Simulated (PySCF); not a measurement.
# One shape, several levels: CH5Ga (SMILES [CH3][GaH2])

We compute a comparison of 3 runs (M06-2X/def2-SVPD, wB97M-V/def2-SVPD, wB97X/def2-SVPD) of CH5Ga. 

Program for the calculation: PySCF 2.14.0.

### Step 1. The system as given

CH5Ga has 7 atoms, charge 0, and is taken as a singlet. SMILES: `[CH3][GaH2]`. The shape is that of a PBE0-D4/def2-TZVP optimisation.

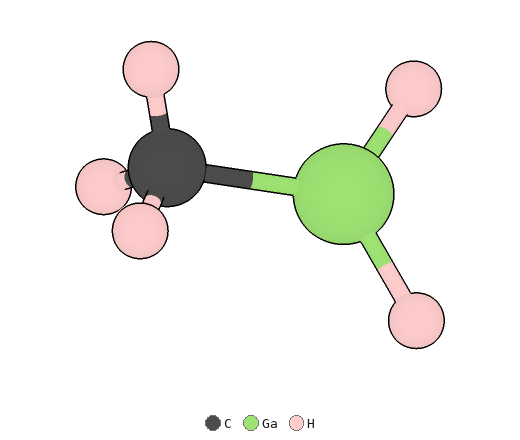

The structure, seen from a chosen angle (carbon dark grey, gallium green, hydrogen pink).

### Step 2. The energy at M06-2X/def2-SVPD (run 1)

Contents of input.py:

```python
from pyscf import gto, dft

mol = gto.M(
    atom=[
    ('C', (-0.632400, -0.456000, -0.459400)),
    ('Ga', (0.757000, 0.507000, 0.544700)),
    ('H', (-1.177800, 0.260300, -1.083600)),
    ('H', (-0.216500, -1.221000, -1.115900)),
    ('H', (-1.362100, -0.913700, 0.211700)),
    ('H', (0.374300, 1.328300, 1.832400)),
    ('H', (2.257500, 0.495000, 0.070100)),
],
    max_memory=1860,
    verbose=4,
    basis='def2-svpd',
)

myscf = dft.RKS(mol)
myscf.xc = 'm06-2x'
myscf.conv_tol = 1e-10
myscf.grids.level = 5
myscf.kernel()
if not myscf.converged:
    myscf = myscf.newton().run(myscf.mo_coeff, myscf.mo_occ)

e_tot = myscf.e_tot
print('E = %.10f Eh' % e_tot)
```

Launch:

```
$ OMP_NUM_THREADS=1 python input.py
```

The program printed:

```text
PySCF version 2.14.0

[... 74 lines left out ...]
converged SCF energy = -1965.63481595939
E = -1965.6348159594 Eh
```

Wall time 31 s (1 thread of Arm Neoverse V1, shared host); peak memory 0.52 GiB.

### Step 3. The energy at wB97M-V/def2-SVPD (run 2)

Contents of input.py:

```python
from pyscf import gto, dft

mol = gto.Mole()
mol.atom = [
    ('C', (-0.632400, -0.456000, -0.459400)),
    ('Ga', (0.757000, 0.507000, 0.544700)),
    ('H', (-1.177800, 0.260300, -1.083600)),
    ('H', (-0.216500, -1.221000, -1.115900)),
    ('H', (-1.362100, -0.913700, 0.211700)),
    ('H', (0.374300, 1.328300, 1.832400)),
    ('H', (2.257500, 0.495000, 0.070100)),
]
mol.max_memory = 1860
mol.charge = 0
mol.basis = 'def2-svpd'
mol.verbose = 3
mol.build()

ks = dft.RKS(mol)
ks.xc = 'wb97m-v'
ks.conv_tol = 1e-10
ks.grids.level = 5
ks.nlcgrids.level = 1
ks.kernel()
if not ks.converged:
    ks = ks.newton().run(ks.mo_coeff, ks.mo_occ)

e_final = ks.e_tot
print(f'total energy: {e_final:.8f} hartree')
```

Launch:

```
$ OMP_NUM_THREADS=1 python input.py
```

The program printed:

```text
converged SCF energy = -1965.52626909845
total energy: -1965.52626910 hartree
```

Run time: 70 s. Hardware: 1 thread of Arm Neoverse V1, shared host; peak memory 0.55 GiB.

### Step 4. The energy at wB97X/def2-SVPD (run 3)

Contents of calc.py:

```python
# [CH3][GaH2]
from pyscf import gto, dft

mol = gto.Mole()
mol.atom = '''
C   -0.632400  -0.456000  -0.459400
Ga   0.757000   0.507000   0.544700
H   -1.177800   0.260300  -1.083600
H   -0.216500  -1.221000  -1.115900
H   -1.362100  -0.913700   0.211700
H    0.374300   1.328300   1.832400
H    2.257500   0.495000   0.070100
'''
mol.spin = 0
mol.verbose = 3
mol.max_memory = 1860
mol.basis = 'def2-svpd'
mol.charge = 0
mol.build()

calc0 = dft.RKS(mol, xc='wb97x')
calc0.conv_tol = 1e-10
calc0.grids.level = 5
calc0.kernel()
if not calc0.converged:
    calc0 = calc0.newton().run(calc0.mo_coeff, calc0.mo_occ)

e_tot = calc0.e_tot
print('E = %.10f Eh' % e_tot)
```

Launch:

```
$ OMP_NUM_THREADS=1 python calc.py
```

The program printed:

```text
converged SCF energy = -1965.70640334494
E = -1965.7064033449 Eh
```

It took 25 s on 1 thread of Arm Neoverse V1, shared host; peak memory 0.5 GiB.

### Step 5. The series

```csv
run,level,nlc grid,energy (Eh),dipole moment (D),HOMO energy (eV),LUMO energy (eV),wall time
1,M06-2X/def2-SVPD,–,-1965.634816,0.66,-9.18,-0.86,31 s
2,wB97M-V/def2-SVPD,1,-1965.526269,0.65,-10.27,0.30,70 s
3,wB97X/def2-SVPD,–,-1965.706403,0.67,-10.44,0.51,25 s
```

### Step 6. Results

| quantity | value |
| --- | --- |
| run 3: total energy | -1965.70640 Eh |
| run 3: dipole moment | 0.67 D |
| run 3: HOMO energy | -10.44 eV |
| run 3: LUMO energy | 0.51 eV |
| run 3: HOMO–LUMO gap | 10.95 eV |

In words: The dipole moment runs from 0.65 D (wB97M-V/def2-SVPD) to 0.67 D (wB97X/def2-SVPD). The HOMO–LUMO gap runs from 8.33 eV (M06-2X/def2-SVPD) to 10.95 eV (wB97X/def2-SVPD). Totals of different functionals can't be ranked against each other. All runs together took 2.1 min, the longest 70 s.
